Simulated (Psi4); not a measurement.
Run report: LiBr, energy and gradient calculation

- system: LiBr, SMILES [Li][Br]
- method: CAM-B3LYP/aug-cc-pVTZ, RKS (Psi4 1.11)

The geometry comes from this level: PBE0-D4/def2-TZVP.

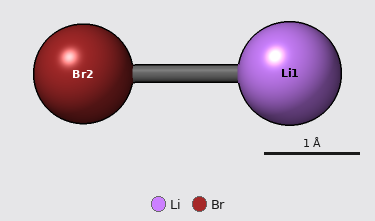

Fig. 1: The structure as given in the input (ball-and-stick view, seen on its broad side; atoms are numbered from 1 in the order of the input). Sticks mark near contacts.

Summary

| quantity | value |
| --- | --- |
| outcome | converged |
| total energy | −2581.916230 hartree |
| basis functions | 105 |
| largest force | 0.029 eV/Å |
| HOMO | −8.15 eV |
| LUMO | −1.09 eV |
| dipole moment | 7.16 D |
| hardware | 1 thread of Intel Xeon @ 2.50GHz (Skylake/Cascade Lake), 12 GiB of memory available, shared host |
| wall time | 4.3 min |
| peak memory | 1.5 GiB |

Input (brli.py)
```python
import psi4

psi4.set_memory(1600000000)
psi4.set_num_threads(1)
psi4.core.set_output_file('output.dat', False)

with open('brli.xyz') as f:
    atoms = ''.join(f.readlines()[2:])
molecule = psi4.geometry('0 1\n' + atoms + 'symmetry c1\nno_reorient\nno_com')

options = {'basis': 'aug-cc-pVTZ', 'puream': True, 'e_convergence': 1e-09, 'd_convergence': 1e-08, 'scf_type': 'pk', 'dft_radial_points': 99, 'dft_spherical_points': 590}
psi4.set_options(options)

E, wfn = psi4.gradient('cam-b3lyp', molecule=molecule, return_wfn=True)
psi4.oeprop(wfn, 'MULLIKEN_CHARGES', 'QUADRUPOLE', 'DIPOLE')
print('gradient / Eh bohr^-1')
print(E.np.round(6))
print(f'energy = {wfn.energy():.10f} Eh')
```

File brli.xyz
```
2
BrLi
Li    -0.910300     0.277700    -0.476100
Br     0.939700    -0.337900     0.480100
```

Launch command:
```bash
python brli.py
```

Log
```
gradient() will perform analytic gradient computation.

   => Loading Basis Set <=

    Name: AUG-CC-PVTZ
    Role: ORBITAL
    Keyword: BASIS

         ---------------------------------------------------------
                                   SCF
                              RKS Reference
                        1 Threads,   1525 MiB Core
         ---------------------------------------------------------

  ==> Geometry <==

    Molecular point group: c1
    Full point group: C1

    Geometry (in Angstrom), charge = 0, multiplicity = 1:

       Center              X                  Y                   Z               Mass
    ------------   -----------------  -----------------  -----------------  -----------------
         LI          -0.910300000000     0.277700000000    -0.476100000000     7.016003436600
         BR           0.939700000000    -0.337900000000     0.480100000000    78.918337600000

  Running in c1 symmetry.

  Rotational constants: A =   1049.35958  B =      0.16083  C =      0.16080 [cm^-1]
  Rotational constants: A = 31459008.82319  B =   4821.49918  C =   4820.76034 [MHz]
  Nuclear repulsion =   25.586658977601275

  Charge       = 0
  Multiplicity = 1
  Electrons    = 38
  Nalpha       = 19
  Nbeta        = 19

  ==> Algorithm <==

  SCF Algorithm Type is PK.
  DIIS enabled.
  MOM disabled.
  Fractional occupation disabled.
  Guess Type is SAD.
  Energy threshold   = 1.00e-09
  Density threshold  = 1.00e-08
  Integral threshold = 1.00e-12

  ==> Primary Basis <==

  Basis Set: AUG-CC-PVTZ
    Blend: AUG-CC-PVTZ
    Number of shells: 33
    Number of basis functions: 105
    Number of Cartesian functions: 124
    Spherical Harmonics?: true
    Max angular momentum: 3

  ==> DFT Potential <==

   => LibXC <=

    Version 7.1.2

   => Composite Functional: CAM-B3LYP <=

    CAM-B3LYP Hyb-GGA Exchange-Correlation Functional

    Deriv               =              1
    GGA                 =           TRUE
    Meta                =          FALSE

    Exchange Hybrid     =           TRUE
    MP2 Hybrid          =          FALSE

   => Exchange Functionals <=

    0.3500         Becke 88 [omega = 0.3300]
    0.4600   Short-range recipe for B88 functional - erf [omega = 0.3300]

   => Exact (HF) Exchange <=

    0.4600            HF,LR [omega = 0.3300]
    0.1900               HF

   => Correlation Functionals <=

    0.1900   Vosko, Wilk & Nusair (VWN5)
    0.8100   Lee, Yang & Parr

   => LibXC Density Thresholds  <==

    XC_HYB_GGA_XC_CAM_B3LYP:  1.00E-14

   => Molecular Quadrature <=

    Radial Scheme          =       TREUTLER
    Pruning Scheme         =           NONE
    Nuclear Scheme         =       TREUTLER

    Blocking Scheme        =         OCTREE
    BS radius alpha        =              1
    Pruning alpha          =              1
    Radial Points          =             99
    Spherical Points       =            590
    Total Points           =         115293
    Total Blocks           =           1031
    Max Points             =            256
    Max Functions          =            105
    Weights Tolerance      =       1.00E-15

  ==> Integral Setup <==

  Using in-core PK algorithm.
   Calculation information:
      Number of atoms:                   2
      Number of AO shells:              33
      Number of primitives:            161
      Number of atomic orbitals:       124
      Number of basis functions:       105

      Integral cutoff                 1.00e-12
      Number of threads:                 1

  Performing in-core PK
  Using 46462185 doubles for integral storage.
  We computed 157641 shell quartets total.
  Whereas there are 157641 unique shell quartets.

  Computing range-separated integrals for PK
  We computed 157641 wK shell quartets total.
  Whereas there are 157641 wK unique shell quartets.

  ==> DiskJK: Disk-Based J/K Matrices <==

    J tasked:                  Yes
    K tasked:                  Yes
    wK tasked:                 Yes
    Omega:               3.300E-01
    Memory [MiB]:              927
    Schwarz Cutoff:          1E-12

  Cached 50.0% of DFT collocation blocks in 0.158 [GiB].

  Minimum eigenvalue in the overlap matrix is 4.7987677111E-04.
  Reciprocal condition number of the overlap matrix is 8.8002449471E-05.
    Using symmetric orthogonalization.

  ==> Pre-Iterations <==

  SCF Guess: Superposition of Atomic Densities via on-the-fly atomic UHF (no occupation information).

   -------------------------
    Irrep   Nso     Nmo
   -------------------------
     A        105     105
   -------------------------
    Total     105     105
   -------------------------

  ==> Iterations <==

                        Total Energy        Delta E     RMS |[F,P]|

   @RKS iter SAD: -2580.08641481092718   -2.58009e+03   0.00000e+00
   @RKS iter   1: -2581.55919054447986   -1.47278e+00   1.20354e-02 ADIIS/DIIS
   @RKS iter   2: -2581.60574858235623   -4.65580e-02   1.10586e-02 ADIIS/DIIS
   @RKS iter   3: -2581.91496321077420   -3.09215e-01   4.08501e-04 ADIIS/DIIS
   @RKS iter   4: -2581.91597088131084   -1.00767e-03   2.00550e-04 ADIIS/DIIS
   @RKS iter   5: -2581.91622662820009   -2.55747e-04   1.84221e-05 DIIS
   @RKS iter   6: -2581.91622939892704   -2.77073e-06   3.78612e-06 DIIS
   @RKS iter   7: -2581.91622962480096   -2.25874e-07   6.03801e-07 DIIS
   @RKS iter   8: -2581.91622963429836   -9.49740e-09   5.65199e-08 DIIS
   @RKS iter   9: -2581.91622963441114   -1.12777e-10   7.83485e-09 DIIS
  Energy and wave function converged.

  ==> Post-Iterations <==

   Electrons on quadrature grid:
      Ntotal   =   37.9999995360 ; deviation = -4.640e-07

    Orbital Energies [Eh]
    ---------------------

    Doubly Occupied:

       1A   -482.843515     2A    -62.485590     3A    -56.301387
       4A    -56.301162     5A    -56.301162     6A     -8.684221
       7A     -6.507871     8A     -6.506911     9A     -6.506911
      10A     -2.626409    11A     -2.625977    12A     -2.625977
      13A     -2.625184    14A     -2.625184    15A     -2.115639
      16A     -0.764292    17A     -0.324998    18A     -0.299600
      19A     -0.299600

    Virtual:

      20A     -0.040072    21A      0.007898    22A      0.007898
      23A      0.010350    24A      0.018160    25A      0.032778
      26A      0.032778    27A      0.053872    28A      0.089262
      29A      0.089264    30A      0.089826    31A      0.099088
      32A      0.101122    33A      0.101122    34A      0.109039
      35A      0.109039    36A      0.131545    37A      0.131545
      38A      0.131983    39A      0.176011    40A      0.238723
      41A      0.238723    42A      0.261767    43A      0.262495
      44A      0.262495    45A      0.271074    46A      0.271074
      47A      0.288575    48A      0.299913    49A      0.299913
      50A      0.312581    51A      0.312581    52A      0.322165
      53A      0.337038    54A      0.337038    55A      0.361483
      56A      0.365835    57A      0.365835    58A      0.402740
      59A      0.402740    60A      0.471079    61A      0.632480
      62A      0.632481    63A      0.635203    64A      0.635203
      65A      0.670785    66A      0.678643    67A      0.678643
      68A      0.690051    69A      0.690051    70A      0.712427
      71A      0.721571    72A      0.722609    73A      0.722609
      74A      0.731676    75A      0.731676    76A      0.830370
      77A      0.830371    78A      0.909598    79A      0.909598
      80A      0.964097    81A      0.964171    82A      0.964171
      83A      1.034676    84A      1.054762    85A      1.054762
      86A      1.208214    87A      1.208214    88A      1.326743
      89A      2.061920    90A      2.061920    91A      2.125823
      92A      2.153258    93A      2.153258    94A      2.158090
      95A      2.158090    96A      2.185200    97A      2.237950
      98A      2.237951    99A      2.286083   100A      2.286083
     101A      2.316586   102A      2.316586   103A      2.443907
     104A      3.079117   105A      4.167670

    Final Occupation by Irrep:
              A
    DOCC [    19 ]
    NA   [    19 ]
    NB   [    19 ]

  @RKS Final Energy: -2581.91622963441114

   => Energetics <=

    Nuclear Repulsion Energy =             25.5866589776012745
    One-Electron Energy =               -3645.9963073304752470
    Two-Electron Energy =                1111.3726494482255021
    DFT Exchange-Correlation Energy =     -72.8792307297625541
    Empirical Dispersion Energy =           0.0000000000000000
    VV10 Nonlocal Energy =                  0.0000000000000000
    Total Energy =                      -2581.9162296344111382

Computation Completed

Properties will be evaluated at   0.000000,   0.000000,   0.000000 [a0]

Properties computed using the SCF density matrix

 Multipole Moments:

 ------------------------------------------------------------------------------------
     Multipole            Electronic (a.u.)      Nuclear  (a.u.)        Total (a.u.)
 ------------------------------------------------------------------------------------

 L = 1.  Multiply by 2.5417464519 to convert [e a0] to [Debye]
 Dipole X            :        -59.3920591           56.9914943           -2.4005648
 Dipole Y            :         21.5733193          -20.7745152            0.7988042
 Dipole Z            :        -30.2956847           29.0549171           -1.2407676
 Magnitude           :                                                    2.8178545

 ------------------------------------------------------------------------------------

	total time  =         67 seconds =       1.12 minutes

         ------------------------------------------------------------
                                   SCF GRAD
         ------------------------------------------------------------

  ==> Geometry <==

    Molecular point group: c1
    Full point group: C1

    Geometry (in Angstrom), charge = 0, multiplicity = 1:

       Center              X                  Y                   Z               Mass
    ------------   -----------------  -----------------  -----------------  -----------------
         LI          -0.910300000000     0.277700000000    -0.476100000000     7.016003436600
         BR           0.939700000000    -0.337900000000     0.480100000000    78.918337600000

  Nuclear repulsion =   25.586658977601275

  ==> Basis Set <==

  Basis Set: AUG-CC-PVTZ
    Blend: AUG-CC-PVTZ
    Number of shells: 33
    Number of basis functions: 105
    Number of Cartesian functions: 124
    Spherical Harmonics?: true
    Max angular momentum: 3

  ==> DirectJKGrad: Integral-Direct SCF Gradients <==

    Gradient:                    1
    J tasked:                  Yes
    K tasked:                  Yes
    wK tasked:                 Yes
    Omega:               3.300E-01
    Integrals threads:           1
    Schwarz Cutoff:          1E-12

  ==> DFT Potential <==

   => LibXC <=

    Version 7.1.2

   => Composite Functional: CAM-B3LYP <=

    CAM-B3LYP Hyb-GGA Exchange-Correlation Functional

    Deriv               =              1
    GGA                 =           TRUE
    Meta                =          FALSE

    Exchange Hybrid     =           TRUE
    MP2 Hybrid          =          FALSE

   => Exchange Functionals <=

    0.3500         Becke 88 [omega = 0.3300]
    0.4600   Short-range recipe for B88 functional - erf [omega = 0.3300]

   => Exact (HF) Exchange <=

    0.4600            HF,LR [omega = 0.3300]
    0.1900               HF

   => Correlation Functionals <=

    0.1900   Vosko, Wilk & Nusair (VWN5)
    0.8100   Lee, Yang & Parr

   => LibXC Density Thresholds  <==

    XC_HYB_GGA_XC_CAM_B3LYP:  1.00E-14

   => Molecular Quadrature <=

    Radial Scheme          =       TREUTLER
    Pruning Scheme         =           NONE
    Nuclear Scheme         =       TREUTLER

    Blocking Scheme        =         OCTREE
    BS radius alpha        =              1
    Pruning alpha          =              1
    Radial Points          =             99
    Spherical Points       =            590
    Total Points           =         115293
    Total Blocks           =           1031
    Max Points             =            256
    Max Functions          =            105
    Weights Tolerance      =       1.00E-15

  -Total Gradient:
     Atom            X                  Y                   Z
    ------   -----------------  -----------------  -----------------
       1       -0.000474980019     0.000158052810    -0.000245500483
       2        0.000460737733    -0.000153313573     0.000238139006

	total time  =        190 seconds =       3.17 minutes

Properties will be evaluated at   0.000000,   0.000000,   0.000000 [a0]
OEProp: No title given, name of density matrix used for the following properties is 'SCF density'

 Multipole Moments:

 ------------------------------------------------------------------------------------
     Multipole            Electronic (a.u.)      Nuclear  (a.u.)        Total (a.u.)
 ------------------------------------------------------------------------------------

 L = 1.  Multiply by 2.5417464519 to convert [e a0] to [Debye]
 Dipole X            :        -59.3920591           56.9914943           -2.4005648
 Dipole Y            :         21.5733193          -20.7745152            0.7988042
 Dipole Z            :        -30.2956847           29.0549171           -1.2407676
 Magnitude           :                                                    2.8178545

 L = 2.  Multiply by 1.3450342976 to convert [e a0^2] to [Debye ang]
 Quadrupole XX       :       -133.6955980          119.2457161          -14.4498820
 Quadrupole XY       :         41.6558752          -42.3947281           -0.7388529
 Quadrupole XZ       :        -59.6803672           61.0310351            1.3506678
 Quadrupole YY       :        -31.9029083           15.0967702          -16.8061381
 Quadrupole YZ       :         21.3022445          -21.6925817           -0.3903373
 Quadrupole ZZ       :        -47.5401450           31.2374396          -16.3027054
 Traceless XX        :        -62.6493809           64.0524075            1.4030265
 Traceless YY        :         39.1433088          -40.0965384           -0.9532296
 Traceless ZZ        :         23.5060721          -23.9558690           -0.4497969

 ------------------------------------------------------------------------------------
  Mulliken Charges: (a.u.)
   Center  Symbol    Alpha    Beta     Spin     Total
       1    LI     1.33595  1.33595  0.00000  0.32810
       2    BR    17.66405 17.66405  0.00000 -0.32810

   Total alpha = 19.00000, Total beta = 19.00000, Total charge =  0.00000
```

Standard output
```
gradient / Eh bohr^-1
[[-0.000475  0.000158 -0.000246]
 [ 0.000461 -0.000153  0.000238]]
energy = -2581.9162296344 Eh
```

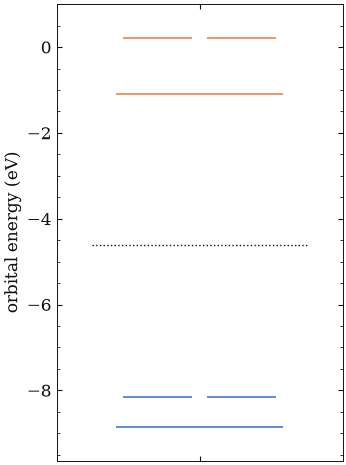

Fig. 2: Orbital energies near the frontier; the dotted line parts filled from empty levels, and levels within 0.02 eV of each other stand side by side. Highest filled −8.15 eV, lowest empty −1.09 eV, 7.06 eV apart.

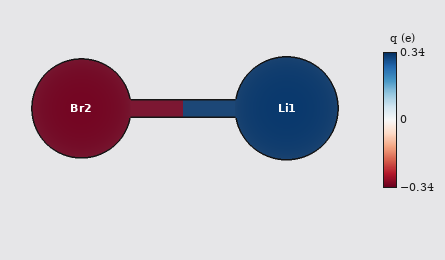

Fig. 3: Mulliken charges, as the colour of each atom (ball-and-stick view, seen on its broad side; atoms are numbered from 1 in the order of the input). By element: Li +0.33 and Br −0.33 e.
